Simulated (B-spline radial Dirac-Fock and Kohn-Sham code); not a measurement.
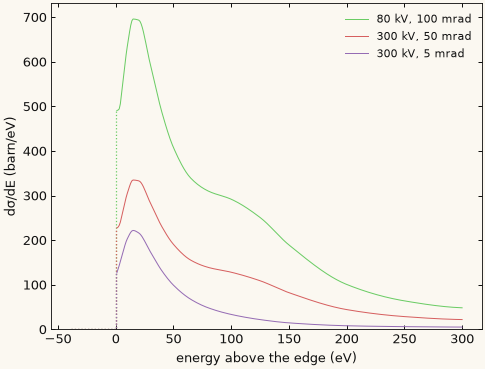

Energy-differential cross section of an inner-shell edge in electron energy loss, for the beam voltage and collection angle in the key. System: the nobelium atom, O5 (5d5/2) edge at 148.1 eV (a computed orbital energy). Method: the first Born approximation on oscillator strengths in a Dirac–Hartree–Slater potential with a Latter tail, continuum alone (no white lines or fine structure) (computed with a B-spline radial code).

What shape has the edge at 80 kV, 100 mrad?

Answer. A delayed maximum about 15 eV above the edge; the outgoing f wave must pass a centrifugal barrier.

What partial cross section goes with a 100 eV window at 80 kV, 100 mrad?

Answer. 45000 barn.
